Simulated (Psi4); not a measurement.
**C₂H₄Si: single-point calculation**

- system: C₂H₄Si, SMILES C#C[SiH3]
- method: TPSSh/aug-cc-pVDZ, RKS (Psi4 1.11)

The geometry comes from this level: PBE0-D4/def2-TZVP.

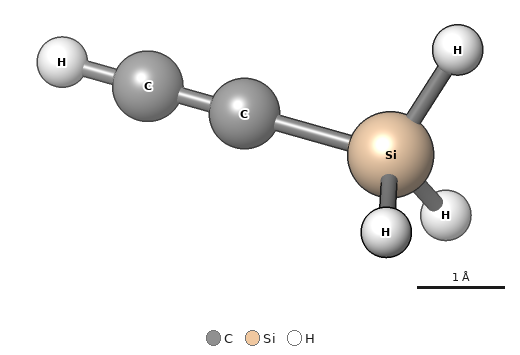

Figure 1. The structure (ball-and-stick view, seen at a tilt).

### Input file (input.dat)
```
memory 1600 MB

molecule {
  C     -0.580700    -1.871400     0.172200
  C     -0.218500    -0.726500     0.062400
  Si     0.329800     1.004300    -0.103800
  H     -0.901000    -2.883500     0.269300
  H     -0.094500     1.528300    -1.425000
  H     -0.281700     1.818100     0.974900
  H      1.807900     1.062900     0.004400
  units angstrom
  symmetry c1
}

set {
  basis    aug-cc-pVDZ
  scf_type df
  guess    sadno
}

energy('tpssh')
print_variables()
```

Machine: 1 thread of Intel Xeon (Granite Rapids), 64 GiB of memory available, shared host.

Run as:
```bash
psi4 input.dat output.dat -n 1
```

### The program's output
```
Psi4 1.11 release

   => Loading Basis Set <=

    Name: AUG-CC-PVDZ
    Role: ORBITAL
    Keyword: BASIS

         ---------------------------------------------------------
                                   SCF
                              RKS Reference
                        1 Threads,   1525 MiB Core
         ---------------------------------------------------------

  ==> Geometry <==

    Molecular point group: c1
    Full point group: C1

    Geometry (in Angstrom), charge = 0, multiplicity = 1:

       Center              X                  Y                   Z               Mass
    ------------   -----------------  -----------------  -----------------  -----------------
         C           -0.583757463625    -1.843907016579     0.176959752734    12.000000000000
         C           -0.221557463625    -0.699007016579     0.067159752734    12.000000000000
         SI           0.326742536375     1.031792983421    -0.099040247266    27.976926534650
         H           -0.904057463625    -2.856007016579     0.274059752734     1.007825032230
         H           -0.097557463625     1.555792983421    -1.420240247266     1.007825032230
         H           -0.284757463625     1.845592983421     0.979659752734     1.007825032230
         H            1.804842536375     1.090392983421     0.009159752734     1.007825032230

  Running in c1 symmetry.

  Rotational constants: A =      2.84532  B =      0.16144  C =      0.16144 [cm^-1]
  Rotational constants: A =  85300.42220  B =   4839.89335  C =   4839.88315 [MHz]
  Nuclear repulsion =   83.047890735857266

  Charge       = 0
  Multiplicity = 1
  Electrons    = 30
  Nalpha       = 15
  Nbeta        = 15

  ==> Algorithm <==

  SCF Algorithm Type is DF.
  DIIS enabled.
  MOM disabled.
  Fractional occupation disabled.
  Guess Type is SADNO.
  Energy threshold   = 1.00e-06
  Density threshold  = 1.00e-06
  Integral threshold = 1.00e-12

  ==> Primary Basis <==

  Basis Set: AUG-CC-PVDZ
    Blend: AUG-CC-PVDZ
    Number of shells: 49
    Number of basis functions: 109
    Number of Cartesian functions: 115
    Spherical Harmonics?: true
    Max angular momentum: 2

  ==> DFT Potential <==

   => LibXC <=

    Version 7.1.2

   => Composite Functional: TPSSH <=

    TPSSh Hyb-GGA Exchange-Correlation Functional

    Deriv               =              1
    GGA                 =           TRUE
    Meta                =           TRUE

    Exchange Hybrid     =           TRUE
    MP2 Hybrid          =          FALSE

   => Exchange Functionals <=

    0.9000   Tao, Perdew, Staroverov & Scuseria

   => Exact (HF) Exchange <=

    0.1000               HF

   => Correlation Functionals <=

    1.0000   Tao, Perdew, Staroverov & Scuseria

   => LibXC Density Thresholds  <==

    XC_HYB_MGGA_XC_TPSSH:  1.00E-15

   => Molecular Quadrature <=

    Radial Scheme          =       TREUTLER
    Pruning Scheme         =           NONE
    Nuclear Scheme         =       TREUTLER

    Blocking Scheme        =         OCTREE
    BS radius alpha        =              1
    Pruning alpha          =              1
    Radial Points          =             75
    Spherical Points       =            302
    Total Points           =         153539
    Total Blocks           =           1215
    Max Points             =            256
    Max Functions          =            109
    Weights Tolerance      =       1.00E-15

   => Loading Basis Set <=

    Name: (AUG-CC-PVDZ AUX)
    Role: JKFIT
    Keyword: DF_BASIS_SCF

  ==> Integral Setup <==

  DFHelper Memory: AOs need 0.041 GiB; user supplied 0.041 GiB.
  SCF_SUBTYPE=INCORE selected. In-core MEM_DF algorithm will be used.
  Using in-core AOs.

  ==> MemDFJK: Density-Fitted J/K Matrices <==

    J tasked:                   Yes
    K tasked:                   Yes
    wK tasked:                   No
    Memory [MiB]:                42
    Algorithm:                 Core
    Schwarz Cutoff:           1E-12
    Mask sparsity (%):       0.1347
    Fitting Condition:        1E-10

   => Auxiliary Basis Set <=

  Basis Set: (AUG-CC-PVDZ AUX)
    Blend: AUG-CC-PVDZ-JKFIT
    Number of shells: 144
    Number of basis functions: 428
    Number of Cartesian functions: 492
    Spherical Harmonics?: true
    Max angular momentum: 3

  Cached 50.0% of DFT collocation blocks in 0.564 [GiB].

  Minimum eigenvalue in the overlap matrix is 1.2481691149E-05.
  Reciprocal condition number of the overlap matrix is 1.4273399532E-06.
    Using symmetric orthogonalization.

  ==> Pre-Iterations <==

   -------------------------------------------------------
    Irrep   Nso     Nmo     Nalpha   Nbeta   Ndocc  Nsocc
   -------------------------------------------------------
     A        109     109      15      15      15       0
   -------------------------------------------------------
    Total     109     109      15      15      15       0
   -------------------------------------------------------

  ==> Iterations <==

                           Total Energy        Delta E     RMS |[F,P]|

   @DF-RKS iter   1:  -367.11663334975833   -3.67117e+02   1.13707e-02 ADIIS/DIIS
   @DF-RKS iter   2:  -367.64156891971271   -5.24936e-01   7.88944e-03 ADIIS/DIIS
   @DF-RKS iter   3:  -367.73199012572093   -9.04212e-02   7.00131e-03 ADIIS/DIIS
   @DF-RKS iter   4:  -368.01855658268425   -2.86566e-01   2.66767e-03 ADIIS/DIIS
   @DF-RKS iter   5:  -368.06740569319243   -4.88491e-02   5.39490e-04 ADIIS/DIIS
   @DF-RKS iter   6:  -368.06971850433769   -2.31281e-03   6.82298e-05 DIIS
   @DF-RKS iter   7:  -368.06975536436738   -3.68600e-05   1.01726e-05 DIIS
   @DF-RKS iter   8:  -368.06975612990465   -7.65537e-07   1.43608e-06 DIIS
   @DF-RKS iter   9:  -368.06975614860130   -1.86967e-08   2.93785e-07 DIIS
  Energy and wave function converged.

  ==> Post-Iterations <==

   Electrons on quadrature grid:
      Ntotal   =   29.9999962330 ; deviation = -3.767e-06

    Orbital Energies [Eh]
    ---------------------

    Doubly Occupied:

       1A    -66.024339     2A    -10.136822     3A    -10.120022
       4A     -5.240873     5A     -3.589425     6A     -3.588025
       7A     -3.588025     8A     -0.737923     9A     -0.570919
      10A     -0.512386    11A     -0.391025    12A     -0.353610
      13A     -0.353595    14A     -0.278765    15A     -0.278763

    Virtual:

      16A     -0.017891    17A     -0.017887    18A     -0.003988
      19A      0.009613    20A      0.014791    21A      0.025526
      22A      0.025527    23A      0.051231    24A      0.051237
      25A      0.064185    26A      0.081774    27A      0.081776
      28A      0.087242    29A      0.101416    30A      0.109957
      31A      0.109963    32A      0.115565    33A      0.132294
      34A      0.132298    35A      0.172713    36A      0.180459
      37A      0.202265    38A      0.202280    39A      0.222959
      40A      0.255398    41A      0.255411    42A      0.268616
      43A      0.286764    44A      0.286770    45A      0.306672
      46A      0.322469    47A      0.362173    48A      0.362187
      49A      0.378424    50A      0.378441    51A      0.402472
      52A      0.402492    53A      0.435361    54A      0.442362
      55A      0.442376    56A      0.444598    57A      0.462619
      58A      0.481345    59A      0.481365    60A      0.519808
      61A      0.542352    62A      0.562955    63A      0.562972
      64A      0.596118    65A      0.631817    66A      0.631873
      67A      0.679545    68A      0.679597    69A      0.692519
      70A      0.708375    71A      0.708396    72A      0.828799
      73A      0.848099    74A      0.848117    75A      0.854130
      76A      0.936219    77A      0.936253    78A      0.995081
      79A      1.099033    80A      1.131676    81A      1.131892
      82A      1.199367    83A      1.199717    84A      1.215780
      85A      1.375002    86A      1.375035    87A      1.470549
      88A      1.470551    89A      1.477379    90A      1.520424
      91A      1.566429    92A      1.631811    93A      1.631848
      94A      1.680987    95A      1.681037    96A      1.766741
      97A      1.782424    98A      1.782526    99A      1.910473
     100A      1.910522   101A      1.930700   102A      2.089816
     103A      2.089920   104A      2.321830   105A      2.336445
     106A      2.336473   107A      2.425240   108A      2.704501
     109A      3.640335

    Final Occupation by Irrep:
              A
    DOCC [    15 ]
    NA   [    15 ]
    NB   [    15 ]

  @DF-RKS Final Energy:  -368.06975614860130

   => Energetics <=

    Nuclear Repulsion Energy =             83.0478907358572656
    One-Electron Energy =                -670.1987581129824321
    Two-Electron Energy =                 249.0924862261603039
    DFT Exchange-Correlation Energy =     -30.0113749976363664
    Empirical Dispersion Energy =           0.0000000000000000
    VV10 Nonlocal Energy =                  0.0000000000000000
    Total Energy =                       -368.0697561486013001

Computation Completed

Properties will be evaluated at   0.000000,   0.000000,   0.000000 [a0]

Properties computed using the SCF density matrix

 Multipole Moments:

 ------------------------------------------------------------------------------------
     Multipole            Electronic (a.u.)      Nuclear  (a.u.)        Total (a.u.)
 ------------------------------------------------------------------------------------

 L = 1.  Multiply by 2.5417464519 to convert [e a0] to [Debye]
 Dipole X            :         -0.5345566            0.4931733           -0.0413832
 Dipole Y            :         -1.6872849            1.5559807           -0.1313042
 Dipole Z            :          0.1623266           -0.1496803            0.0126463
 Magnitude           :                                                    0.1382509

 ------------------------------------------------------------------------------------

	total time  =         11 seconds =       0.18 minutes

  Variable Map:
  ----------------------------------------------------------------------------
  "CURRENT ENERGY"              =>    -368.069756148601
  "CURRENT REFERENCE ENERGY"    =>    -368.069756148601
  "DD SOLVATION ENERGY"         =>       0.000000000000
  "DFT FUNCTIONAL TOTAL ENERGY" =>    -368.069756148601
  "DFT TOTAL ENERGY"            =>    -368.069756148601
  "DFT VV10 ENERGY"             =>       0.000000000000
  "DFT XC ENERGY"               =>     -30.011374997636
  "GRID ELECTRONS ALPHA"        =>      14.999998116487
  "GRID ELECTRONS BETA"         =>      14.999998116487
  "GRID ELECTRONS TOTAL"        =>      29.999996232973
  "NUCLEAR REPULSION ENERGY"    =>      83.047890735857
  "ONE-ELECTRON ENERGY"         =>    -670.198758112982
  "PCM POLARIZATION ENERGY"     =>       0.000000000000
  "PE ENERGY"                   =>       0.000000000000
  "SCF ITERATION ENERGY"        =>    -368.069756148601
  "SCF ITERATIONS"              =>       9.000000000000
  "SCF TOTAL ENERGY"            =>    -368.069756148601
  "TWO-ELECTRON ENERGY"         =>     249.092486226160
  "XC GRID RADIAL POINTS"       =>      75.000000000000
  "XC GRID SPHERICAL POINTS"    =>     302.000000000000
  "XC GRID TOTAL POINTS"        =>  153539.000000000000

  Array Variable Map:
  ----------------------------------------------------------------------------
  "CURRENT DIPOLE"              =>      -0.041383241029 ... 0.012646309796 1 by 3
  "SCF DIPOLE"                  =>      -0.041383241029 ... 0.012646309796 1 by 3
  "SCF TOTAL ENERGIES"          =>    -367.116633349758 ... -368.069756148601 1 by 9

    Psi4 run time: 0:00:10.69
```

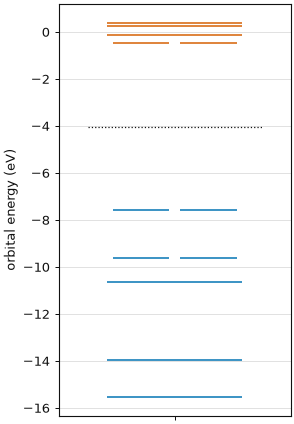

Figure 2. Orbital energies near the frontier; the dotted line parts filled from empty levels, and levels within 0.02 eV of each other stand side by side. Highest filled −7.59 eV, lowest empty −0.49 eV, 7.10 eV apart.

### Summary

| quantity | value |
| --- | --- |
| outcome | converged |
| total energy | −368.069756 hartree |
| basis functions | 109 |
| HOMO | −7.59 eV |
| LUMO | −0.49 eV |
| dipole moment | 0.35 D |
| wall time | 12 s |
| peak memory | 0.86 GiB |
